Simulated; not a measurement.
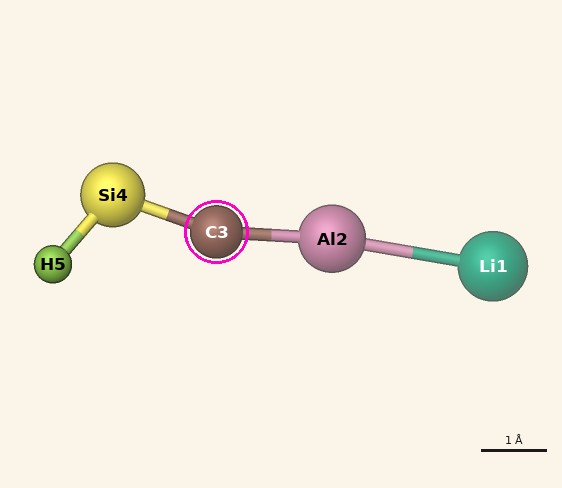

Orthographic view. Atoms fade into the background with distance from the viewer. The species is neutral and a spin doublet. The geometry was computed by an optimisation with PBE-D4/def2-SVP. No frequency run is at hand to confirm it as a minimum.

> Name the neighbours of the circled atom.

The circled atom is C3; it is bonded to Al2, Si4.

> Which atom is nearest the viewer?

H5, 0.7 Å in front of the mean position.

> Which two atoms are farthest apart in space?

Li1 and H5, 7.00 Å.

The run behind this (5 atoms in its input) needed 19 s of wall time on 2 threads of Arm Neoverse V1. The host was shared, and the program was a development build.
